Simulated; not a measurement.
# Cl-SiC-Cl chair bilayer (AA) in a perpendicular field

Aim: how the Cl-SiC-Cl chair bilayer (AA) screens a field along its normal, and what the field does to its bands. A positive field points along +c.

Program: an electronic-structure code. Level of theory: plane-wave DFT, PBE-D3(BJ), built-in PAW. Results are calculated unless marked as measured.

## 1. The structure

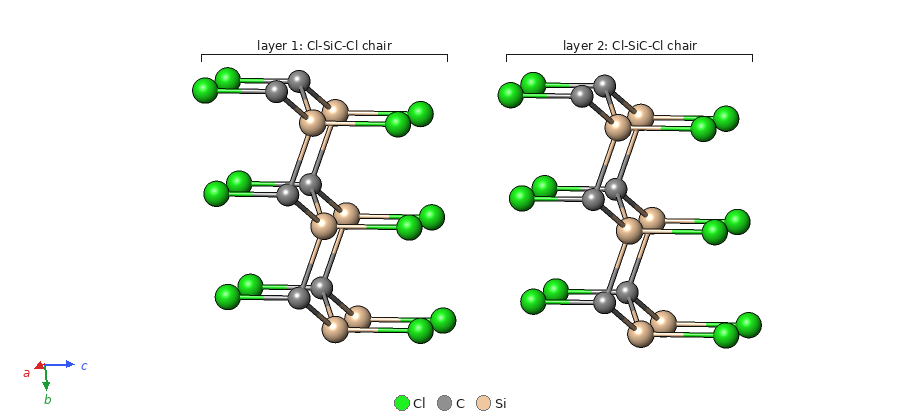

Start, viewed from the side, with the c axis across the page; chlorine green, carbon grey, silicon light orange. 2×3×1 cells are drawn.

The cell holds 8 atoms: 4 Cl, 2 C and 2 Si. Its edges and angles: a = 3.086 Å, b = 3.086 Å, c = 55.367 Å, α = 90.0°, β = 90.0°, γ = 120.0°. Regions: layer 1: Cl-SiC-Cl chair, 4 atoms (2 Cl, 1 C and 1 Si); layer 2: Cl-SiC-Cl chair, 4 atoms (2 Cl, 1 C and 1 Si). Vacuum lies along c.

## 2. Relaxation

The starting cell is a guess, so the in-plane lattice and the atoms are relaxed first, with the slab cut off from its images along the normal.

input.yaml reads:

```yaml
crystal:
  lattice:
    - [3.0855, 0.0, 0.0]
    - [-1.54275, 2.6721213834, 0.0]
    - [0.0, 0.0, 55.3666666689]
  atoms:
    - { symbol: Cl, position: [0.6666666667, 0.3333333333, 0.3901264298] }
    - { symbol: C, position: [0.6666666667, 0.3333333333, 0.4222757375] }
    - { symbol: Si, position: [0.3333333333, 0.6666666667, 0.4335340156] }
    - { symbol: Cl, position: [0.3333333333, 0.6666666667, 0.4720048164] }
    - { symbol: Cl, position: [0.6666666667, 0.3333333333, 0.5279951836] }
    - { symbol: C, position: [0.6666666667, 0.3333333333, 0.5601444913] }
    - { symbol: Si, position: [0.3333333333, 0.6666666667, 0.5714027694] }
    - { symbol: Cl, position: [0.3333333333, 0.6666666667, 0.6098735702] }
  periodic: [true, true, false]
kpoints:
  mp_grid: { grid: [12, 12, 1] }
hamiltonian:
  xc: pbe
  dispersion: d3bj
scf:
  occupations: { method: fermi_dirac, width: 0.05 }
  convergence: { dr2_threshold: 1.0e-09 }
relax:
  f_tol: 0.004
  max_steps: 90
  cell: {}
output:
  write_potential: true
  write_density: true
  volumetric_format: npy
```

Command:

```sh
> dft run input.yaml --threads 2 --pin off --max-ram 3072MiB --backend cpu --events-out ev --progress --plain --runs-dir out
```

Numbers of over 12 decimals in the logs are rounded to 6 here.

The program printed:

```text
Warning: relax.cell: scf.convergence.dr2_threshold = 1e-9 eV is looser than the 1.62813047549e-10 eV advised for a relaxation that steers and ends on the stress (1e-10 eV for each atom of the cell: 8, times the square of relax.cell.stress_2d_tol = 0.05 N/m over 22.2 Å (the atoms' height at the walk's start and 5 Å past either face), 2.256e-2 GPa, over a crystal's default 0.05). What an SCF threshold leaves in a stress goes as its square root, and in the free energy as the threshold itself, and one threshold admits the most on a small cell: [figures from the program's tests cut] Set scf.convergence.dr2_threshold to 1.62813047549e-10 eV or tighter. [rest of the remark cut]
Engine: dft, x86_64-unknown-linux-gnu
Pseudopotentials: kind: paw
Pseudopotential: Cl, paw, valence charge 7, recommended cutoff 420 eV (normal), Cl.paw
Pseudopotential: C, paw, valence charge 4, recommended cutoff 420 eV (normal), C.paw
Pseudopotential: Si, paw, valence charge 4, recommended cutoff 420 eV (normal), Si.paw
Functional definition: PBE
  parameter kappa = 0.804
  parameter beta = 0.066725
  exchange = pbe_x(kappa = kappa, mu = beta*pi^2/3)
  correlation = pbe_c(beta = beta)
Crystal: 8 atoms, lattice volume = 456.489 Å³
Basis set: ecut = 420 eV, 8897 PW (Γ), exchange–correlation on 48×48×750 points (8 copies of the dense FFT grid, shifted against one another)
Bands: 30, of which v1, the nominal top of the filled ones, is band 22 counted from 1 (21 counted from 0)
Symmetry: 6 space group operations
Space group: P3m1 (ITA 156), of the structure as read, at distance tolerance 7.7e-5 Å
k-points: 19 of 144 (time reversal used)
Non-local potential: Cl, projectors of the file, l = 0: 2, l = 1: 2, l = 2: 2
Non-local potential: C, projectors of the file, l = 0: 2, l = 1: 2, l = 2: 1
Non-local potential: Si, projectors of the file, l = 0: 2, l = 1: 2, l = 2: 2
PAW form: soft (Blöchl's): semilocal exchange-correlation on the pseudo side does not see the compensation charge
PAW one-centre angular grid: Cl, 110 points (default); XC on 64 Gauss nodes
PAW one-centre angular grid: C, 110 points (default); XC on 64 Gauss nodes
PAW one-centre angular grid: Si, 110 points (default); XC on 64 Gauss nodes
Initial density: superposition of atomic densities (neutral atoms: chi_scale 0, normalization atom), corrected by the library's trained network
Initial wavefunctions: pseudopotential atomic-orbital guess
Functional: x = pbe(κ = 0.804, μ = 0.219515), c = pbe(β = 0.066725)
SCF iter   1: F=—  HF=-6094.487389 eV  |F-HF|=—  |Δ(HF+E_count)|=         —  Δρ=2.31e-3  dr2=1.01e-1  ethr=1.77e-3  ⟨swp⟩=16.6  Hψ=5291  notcnv=0  defer=9
preconditioner: auto → Resta (q_TF=auto, 1.847 Å⁻¹)  ε∞=2.0  [insulator: Δε(μ)=1.295 eV  Ē_g=11.633 eV  σ=0.050 eV  W_gap=1.00  n_scr=32 (ndim 8)  ℏωp=11.5 eV  f_vac=0.713  D(μ)=0.00/eV (n_scr^D=0)  ε∞_Penn≈2.0  vacuum switching on, ρ_ref=9.8e-3 e/Å³]
SCF iter   2: F=—  HF=-6094.471783 eV  |F-HF|=—  |Δ(HF+E_count)|=   1.56e-2  Δρ=1.70e-3  dr2=5.07e-2  ethr=2.29e-4  ⟨swp⟩=4.9  Hψ=1481  notcnv=0  defer=43
SCF iter   3: F=—  HF=-6094.465558 eV  |F-HF|=—  |Δ(HF+E_count)|=   6.22e-3  Δρ=7.82e-4  dr2=7.25e-3  ethr=1.15e-4  ⟨swp⟩=3.3  Hψ=909  notcnv=0  defer=43
SCF iter   4: F=—  HF=-6094.464923 eV  |F-HF|=—  |Δ(HF+E_count)|=   6.35e-4  Δρ=3.19e-4  dr2=1.28e-3  ethr=1.65e-5  ⟨swp⟩=2.8  Hψ=1255  notcnv=0  defer=41
SCF iter   5: F=—  HF=-6094.464822 eV  |F-HF|=—  |Δ(HF+E_count)|=   1.01e-4  Δρ=1.17e-4  dr2=1.31e-4  ethr=2.92e-6  ⟨swp⟩=2.8  Hψ=993  notcnv=0  defer=41
SCF iter   6: F=—  HF=-6094.464823 eV  |F-HF|=—  |Δ(HF+E_count)|=   1.58e-6  Δρ=4.90e-5  dr2=1.12e-5  ethr=2.98e-7  ⟨swp⟩=3.1  Hψ=1175  notcnv=0  defer=41
SCF iter   7: F=—  HF=-6094.464744 eV  |F-HF|=—  |Δ(HF+E_count)|=   7.94e-5  Δρ=1.76e-5  dr2=1.31e-6  ethr=2.55e-8  ⟨swp⟩=2.9  Hψ=1147  notcnv=0  defer=41
SCF iter   8: F=—  HF=-6094.464711 eV  |F-HF|=—  |Δ(HF+E_count)|=   3.31e-5  Δρ=5.22e-6  dr2=3.30e-7  ethr=2.97e-9  ⟨swp⟩=2.9  Hψ=1082  notcnv=0  defer=42
SCF iter   9: F=—  HF=-6094.464711 eV  |F-HF|=—  |Δ(HF+E_count)|=   1.63e-7  Δρ=2.47e-6  dr2=1.29e-7  ethr=7.50e-10  ⟨swp⟩=3.2  Hψ=966  notcnv=0  defer=42
SCF iter  10: F=—  HF=-6094.464711 eV  |F-HF|=—  |Δ(HF+E_count)|=   7.80e-9  Δρ=9.16e-7  dr2=5.84e-9  ethr=2.94e-10  ⟨swp⟩=2.3  Hψ=719  notcnv=0  defer=42
SCF iter  11: F=-6094.464711 eV  HF=-6094.464711 eV  |F-HF|=2.54e-10  |Δ(HF+E_count)|=   2.53e-9  Δρ=3.63e-7  dr2=5.46e-10  ethr=2.27e-12  ⟨swp⟩=12.2  Hψ=4946  notcnv=0
SCF 1 converged in 11 iterations: F = -6094.464711 eV  dr2 = 5.46e-10
  greatest PAW one-centre occupation: 0.914 electrons in one spin orbital (limit 2), on the Cl atom at site 3 (counted from 0), in its partial waves of l = 0
relax step   1: F+E_penalty+E_count = -6094.46471112 eV  Δ(F+E_penalty+E_count) = +0.000e0 eV  max|allowed force component| = 1.681e0 eV/Å  Δτ_max = 0.0000 Å  P = +22.175 N/m  Ω = 456.489 Å³  fix = [c, alpha, beta]  reactions: c +0.000 N/m  (11 SCF iters, accepted)
Crystal: 8 atoms, lattice volume = 501.585 Å³
Basis set: ecut = 420 eV, 9977 PW (Γ), exchange–correlation on 48×48×750 points (8 copies of the dense FFT grid, shifted against one another)
Initial density: handed on by an earlier stage of this run
Initial wavefunctions: those handed on with the density
iter 1 solved again at ethr=1.49e-3 eV; its pass at ethr=3.10e-3 eV (dr2=6.57e-1 eV) is discarded
SCF iter   1: F=—  HF=-6095.292306 eV  |F-HF|=—  |Δ(HF+E_count)|=         —  Δρ=1.08e-2  dr2=6.61e-1  ethr=1.49e-3  ⟨swp⟩=1.7  Hψ=5002  notcnv=0
preconditioner: auto → Resta (q_TF=auto, 1.819 Å⁻¹)  ε∞=1.9  [insulator: Δε(μ)=1.626 eV  Ē_g=11.643 eV  σ=0.050 eV  W_gap=1.00  n_scr=32 (ndim 8)  ℏωp=11.0 eV  f_vac=0.722  D(μ)=0.00/eV (n_scr^D=0)  ε∞_Penn≈1.9  vacuum switching on, ρ_ref=9.8e-3 e/Å³]
SCF iter   2: F=—  HF=-6095.111362 eV  |F-HF|=—  |Δ(HF+E_count)|=   1.81e-1  Δρ=4.36e-3  dr2=5.58e-2  ethr=1.49e-3  ⟨swp⟩=3.9  Hψ=1500  notcnv=0  defer=15
SCF iter   3: F=—  HF=-6095.101721 eV  |F-HF|=—  |Δ(HF+E_count)|=   9.64e-3  Δρ=1.85e-3  dr2=1.31e-2  ethr=1.27e-4  ⟨swp⟩=3.5  Hψ=1431  notcnv=0  defer=46
SCF iter   4: F=—  HF=-6095.101454 eV  |F-HF|=—  |Δ(HF+E_count)|=   2.67e-4  Δρ=7.72e-4  dr2=7.32e-3  ethr=2.97e-5  ⟨swp⟩=3.4  Hψ=1151  notcnv=0  defer=46
SCF iter   5: F=—  HF=-6095.100528 eV  |F-HF|=—  |Δ(HF+E_count)|=   9.26e-4  Δρ=2.24e-4  dr2=4.31e-4  ethr=1.66e-5  ⟨swp⟩=2.3  Hψ=844  notcnv=0  defer=46
SCF iter   6: F=—  HF=-6095.100521 eV  |F-HF|=—  |Δ(HF+E_count)|=   6.91e-6  Δρ=8.99e-5  dr2=4.14e-5  ethr=9.79e-7  ⟨swp⟩=3.3  Hψ=1229  notcnv=0  defer=47
[...]
relax step   6: F+E_penalty+E_count = -6095.23733055 eV  Δ(F+E_penalty+E_count) = -2.924e-5 eV  max|allowed force component| = 9.759e-4 eV/Å  Δτ_max = 0.0030 Å  P = +0.004 N/m  Ω = 505.033 Å³  energy of the carried Pulay correction = -8.289e-3 eV  fix = [c, alpha, beta]  reactions: c +0.000 N/m  (9 SCF iters, accepted)
[...]
relax step   7: F+E_penalty+E_count = -6095.25283805 eV  Δ(F+E_penalty+E_count) = -1.551e-2 eV  max|allowed force component| = 1.136e-3 eV/Å  Δτ_max = 0.0000 Å  P = +0.292 N/m  Ω = 505.033 Å³  fix = [c, alpha, beta]  reactions: c +0.000 N/m  stress off target by 2.92e-1 N/m on what of the cell is left free  SCF on the basis re-selected at this cell (its energy is not comparable with the rows above)  (8 SCF iters)
[...]
relax step   8: F+E_penalty+E_count = -6095.25285498 eV  Δ(F+E_penalty+E_count) = -1.693e-5 eV  max|allowed force component| = 1.029e-2 eV/Å  Δτ_max = 0.0025 Å  P = +0.039 N/m  Ω = 505.785 Å³  energy of the carried Pulay correction = -1.173e-4 eV  fix = [c, alpha, beta]  reactions: c +0.000 N/m  (8 SCF iters, accepted)
[...]
relax step   9: F+E_penalty+E_count = -6095.25284691 eV  Δ(F+E_penalty+E_count) = +8.075e-6 eV  max|allowed force component| = 9.823e-5 eV/Å  Δτ_max = 0.0006 Å  P = +0.000 N/m  Ω = 505.880 Å³  energy of the carried Pulay correction = -1.322e-4 eV  fix = [c, alpha, beta]  reactions: c +0.000 N/m  (6 SCF iters, accepted)
iter 1 solved again at ethr=2.09e-6 eV; its pass at ethr=3.10e-3 eV (dr2=9.18e-4 eV) is discarded
SCF iter   1: F=—  HF=-6095.253245 eV  |F-HF|=—  |Δ(HF+E_count)|=         —  Δρ=6.67e-6  dr2=1.43e-7  ethr=2.09e-6  ⟨swp⟩=4.3  Hψ=7026  notcnv=0
eigensolver tolerance schedule: the retry pair's looser diagonalisation over-reported the residual by 6430.30 of it (diagonalisation noise at an unbounded share of the residual, at the tolerance the schedule requests for it); recorded, not acted on — ethr = c·dr2/N_el stays at c = 1.0e-1
preconditioner: auto → Resta (q_TF=auto, 1.816 Å⁻¹)  ε∞=1.9  [insulator: Δε(μ)=2.027 eV  Ē_g=11.499 eV  σ=0.050 eV  W_gap=1.00  n_scr=32 (ndim 8)  ℏωp=11.0 eV  f_vac=0.721  D(μ)=0.00/eV (n_scr^D=0)  ε∞_Penn≈1.9  vacuum switching on, ρ_ref=9.6e-3 e/Å³]
SCF iter   2: F=—  HF=-6095.252962 eV  |F-HF|=—  |Δ(HF+E_count)|=   2.84e-4  Δρ=4.38e-6  dr2=1.63e-7  ethr=3.25e-10  ⟨swp⟩=5.4  Hψ=2172  notcnv=0
SCF iter   3: F=—  HF=-6095.252967 eV  |F-HF|=—  |Δ(HF+E_count)|=   5.62e-6  Δρ=2.64e-6  dr2=2.87e-8  ethr=3.25e-10  ⟨swp⟩=2.1  Hψ=677  notcnv=0
SCF iter   4: F=—  HF=-6095.252973 eV  |F-HF|=—  |Δ(HF+E_count)|=   5.46e-6  Δρ=1.52e-6  dr2=7.59e-9  ethr=6.51e-11  ⟨swp⟩=2.5  Hψ=986  notcnv=0
SCF iter   5: F=—  HF=-6095.252978 eV  |F-HF|=—  |Δ(HF+E_count)|=   4.94e-6  Δρ=8.33e-7  dr2=5.15e-9  ethr=1.72e-11  ⟨swp⟩=2.8  Hψ=1018  notcnv=0
iter 6 met the thresholds in force, and the SCF goes on: an eigenvalue changes by 1.36 meV, over its tolerance of 1.10 meV (output.eigenvalues, Limitations)
SCF iter   6: F=-6095.252979 eV  HF=-6095.252979 eV  |F-HF|=1.55e-7  |Δ(HF+E_count)|=   9.38e-7  Δρ=3.33e-7  dr2=8.08e-10  ethr=2.27e-12  ⟨swp⟩=16.1  Hψ=5485  notcnv=0
iter 7 met the thresholds in force, and the SCF goes on: an eigenvalue changes by 1.49 meV, over its tolerance of 1.05 meV (output.eigenvalues, Limitations)
SCF iter   7: F=-6095.252979 eV  HF=-6095.252979 eV  |F-HF|=5.21e-9  |Δ(HF+E_count)|=   1.50e-7  Δρ=1.42e-7  dr2=1.22e-10  ethr=1.84e-12  ⟨swp⟩=9.2  Hψ=4155  notcnv=0
Mixer restart at iter 7: flushing history
SCF iter   8: F=-6095.252979 eV  HF=-6095.252979 eV  |F-HF|=8.24e-10  |Δ(HF+E_count)|=   5.60e-9  Δρ=2.07e-7  dr2=8.44e-10  ethr=1.00e-12  ⟨swp⟩=7.7  Hψ=4073  notcnv=0
SCF 10 converged in 8 iterations: F = -6095.252979 eV  dr2 = 8.44e-10
relax step  10: F+E_penalty+E_count = -6095.25297869 eV  Δ(F+E_penalty+E_count) = -1.318e-4 eV  max|allowed force component| = 1.054e-4 eV/Å  Δτ_max = 0.0000 Å  P = +0.001 N/m  Ω = 505.880 Å³  fix = [c, alpha, beta]  reactions: c +0.000 N/m  stress off target by 1.01e-3 N/m on what of the cell is left free  SCF on the basis re-selected at this cell (its energy is not comparable with the rows above)  (8 SCF iters)
basis re-selected at this cell: Δ(F+E_penalty+E_count) = -1.318e-4 eV, ΔP = +0.001 N/m vs the last step (what re-selecting the basis moved, of the pressure what is left beyond the Pulay correction that the steps carried, after the strain that the cell walked since its last selection, with what the two solves' SCF thresholds leave and, on support functions, any second-order correction that the steps lacked; it is no m [...]
SCF converged after 8 iterations
an eigenvalue changed by more than its tolerance at an iteration that met the thresholds in force, so the SCF went on 2 times, its first undamped step at iteration 7: the last check found none over its tolerance
Free energy (F): -6095.252979 eV
Harris-Foulkes:  -6095.252979 eV  (|F-HF|=8.24e-10)
Internal energy: -6095.252979 eV  (E = F + TS)
E sigma→0 (E₀):  -6095.252979 eV
Fermi energy:    -4.395611 eV
--- Per-component energies (eV) ---
  E_band       = -540.375691
  E_kinetic    = 908.190329
  E_local      = -175019.992298  (includes V_loc(G=0)·N_el)
  E_nonlocal   = 216.713037
  E_hartree    = 87030.401894
  E_xc         = -635.797662
  E_vxc        = -701.979906  (∫ρ·V_xc dr)
  E_paw        = -3859.785352  (= ΣΔE_a)
  E_vpaw       = -4.113397  (= ΣTr[D̂ρ^β])
  E_aug_tail   = 0.000385  (compensation charges beyond the density's cutoff)
  E_ewald      = 85266.684815
  E_disp       = -1.668126  (pairwise vdW)
  E_smearing   = -0.000000  (= −TS)
  E_closure    = 0.000000  (closes the sum)
  Σ components = -6095.252979   (vs F -6095.252979, Δ=0.00e0)
--- Forces (eV/Å), atoms counted from 1 ---
  atom   1  Cl    -0.00000000    -0.00000000     0.00003466
  atom   2  C      0.00000000     0.00000000     0.00005147
  atom   3  Si    -0.00000000    -0.00000000    -0.00010365
  atom   4  Cl     0.00000000     0.00000000     0.00009530
  atom   5  Cl    -0.00000000    -0.00000000    -0.00002211
  atom   6  C      0.00000000     0.00000000     0.00003698
  atom   7  Si    -0.00000000    -0.00000000    -0.00004598
  atom   8  Cl     0.00000000     0.00000000    -0.00003253
  max |Σ_I F_I| component: 1.41e-5 eV/Å
--- 2D stress c σ (N/m, compression-positive) ---
        0.001013       0.000000      -0.000000
        0.000000       0.001013       0.000000
       -0.000000       0.000000       0.000000
  P = ½ c Tr σ = 0.0010 N/m
--- Band table (eV; the first three rows and the last of 19) ---
  k-point 0: bands = [... 18 lower, -5.6087, -5.6087, -5.4374, -5.4374, -3.4107, -3.0863, -2.4270, -2.0395 (-2.0395°), ... 4 higher]
  k-point 1: bands = [... 18 lower, -5.9252, -5.7544, -5.6730, -5.5000, -3.2147, -2.8288, -2.1151, -1.8283 (-1.8283°), ... 4 higher]
  k-point 2: bands = [... 18 lower, -6.6776, -6.5046, -5.8387, -5.6615, -2.9053, -2.5420, -1.7495, -1.5220 (-1.5220°), ... 4 higher]
  k-point 18: bands = [... 18 lower, -8.2681, -8.1484, -7.9592, -7.9048, -1.7576, -1.3749, -0.6520, -0.3221, ... 4 higher]
  ° read free of the cell's end (the report's vacuum.weakly_bound_levels)
--- Relaxed structure (8 steps of the walk, 8 accepted, 2 SCFs on fresh bases) ---
  F+E_penalty+E_count = -6095.25297869 eV   max|allowed force component| = 1.054e-4 eV/Å   (the final SCF, on the basis selected at the relaxed cell)
  cell:  # Å, volume = 505.8797 Å³
    - [3.248135, 0.0, 0]
    - [-1.624068, 2.812968, 0]
    - [0, 0, 55.3666666689]
  atoms:
    - { symbol: Cl, position: [0.666667, 0.333333, 0.392446] }
    - { symbol: C, position: [0.666667, 0.333333, 0.425512] }
    - { symbol: Si, position: [0.333333, 0.666667, 0.435402] }
    - { symbol: Cl, position: [0.333333, 0.666667, 0.472262] }
    - { symbol: Cl, position: [0.666667, 0.333333, 0.526478] }
    - { symbol: C, position: [0.666667, 0.333333, 0.559543] }
    - { symbol: Si, position: [0.333333, 0.666667, 0.569427] }
    - { symbol: Cl, position: [0.333333, 0.666667, 0.606287] }
```

It took 2.1 min on 2 threads of Intel Xeon Platinum 8375C at 2.90GHz (Ice Lake), shared host; peak memory 0.83 GiB; 4.1 min of CPU time.

Step by step:

| step | energy less that of the first step (eV) | largest force component (eV/Å) | volume (Å³) |
| --- | --- | --- | --- |
| 1 | 0.0000 | 1.6812 | 456.49 |
| 2 | -0.6358 | 1.3562 | 501.58 |
| 3 | -0.7662 | 0.2654 | 502.10 |
| 4 | -0.7725 | 0.0320 | 504.18 |
| 5 | -0.7726 | 0.0342 | 504.76 |
| 6 | -0.7726 | 0.0010 | 505.03 |
| 7* | -0.7881 | 0.0011 | 505.03 |
| 8 | -0.7881 | 0.0103 | 505.78 |
| 9 | -0.7881 | 0.0001 | 505.88 |
| 10* | -0.7883 | 0.0001 | 505.88 |

Relaxation steps marked * repeat the geometry before them on a plane-wave basis chosen anew for their cell, so energy and pressure can jump there.

Forces are held to the 6 operations that the run works with; a distortion that breaks them can't arise in this run.

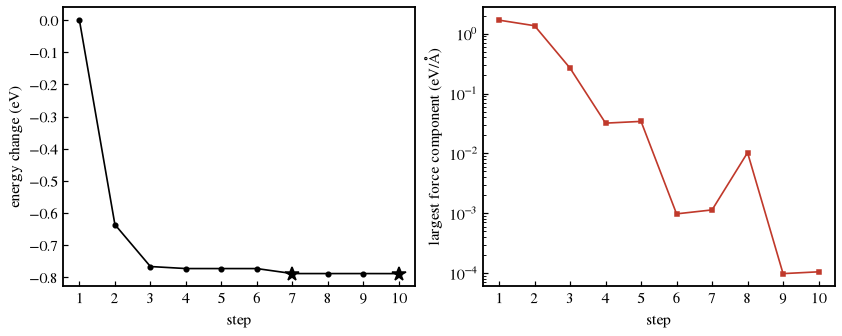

Energy and largest force along the relaxation. Stars mark steps on a basis chosen anew.

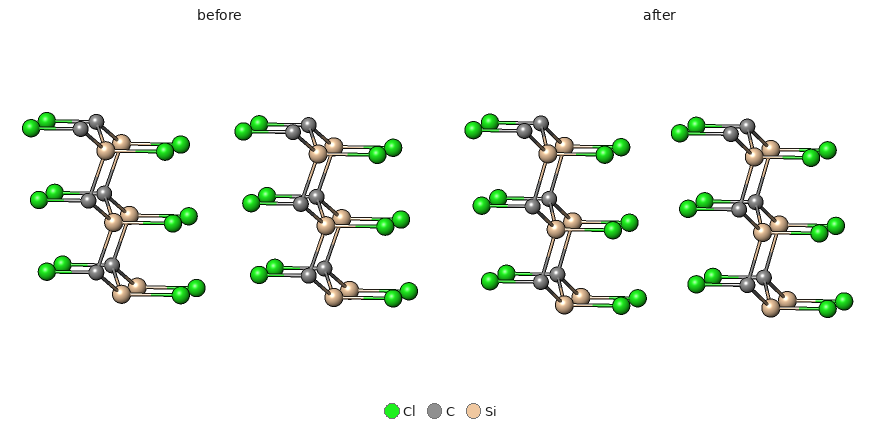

Before and after, at one scale.

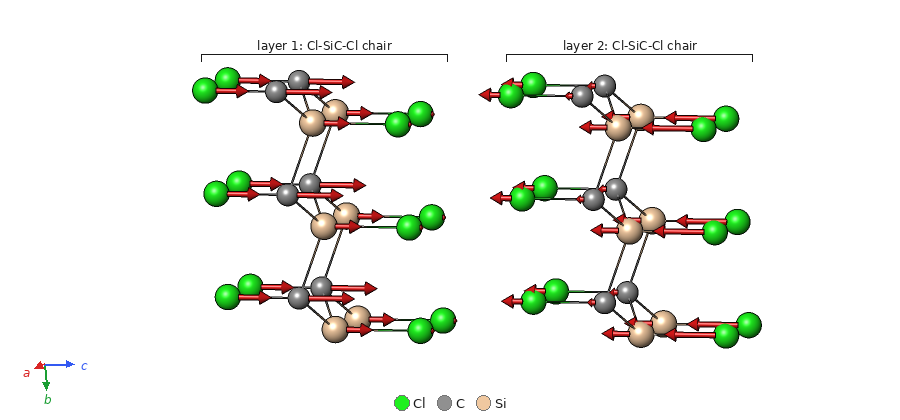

Displacements in the relaxation, exaggerated, measured against the changing cell; the longest in the cell stands for 0.20 Å. 2×3×1 cells are drawn.

| cell as run | before | after | change |
| --- | --- | --- | --- |
| a (Å) | 3.086 | 3.248 | +5.3 % |
| b (Å) | 3.086 | 3.248 | +5.3 % |

The atoms that moved most (Å, along periodic axes as changes of fractional coordinates times the final cell, across vacuum about the mean position):

| atom | dx | dy | dz | length |
| --- | --- | --- | --- | --- |
| Cl8 | 0.000 | 0.000 | -0.199 | 0.199 |
| C2 | 0.000 | 0.000 | 0.179 | 0.179 |
| Cl1 | 0.000 | 0.000 | 0.128 | 0.128 |
| Si7 | 0.000 | 0.000 | -0.109 | 0.109 |
| Si3 | 0.000 | 0.000 | 0.103 | 0.103 |
| Cl5 | 0.000 | 0.000 | -0.084 | 0.084 |
| C6 | 0.000 | 0.000 | -0.033 | 0.033 |
| Cl4 | 0.000 | 0.000 | 0.014 | 0.014 |

Numbers from this step:

* gap on the k-mesh: 2.027 eV

The lattice constant a goes from 3.086 to 3.248 Å.

(Part 1 of 4 ends here.)

[Logs are printed without paths, hosts, clocks, repeated set-up lines and the standing remarks that a program may print on its own settings, such as how far it seeks lower states.]

[Hosts, paths, dates, database ids (printed as entryN), source tags and the programs' standing remarks are cut or masked in the printed files.]

[Maps of the electrostatic potential energy from the program leave out the sawtooth potential of an applied field or a dipole correction, so their vacuum need not be flat; planar profiles and work functions include it.]
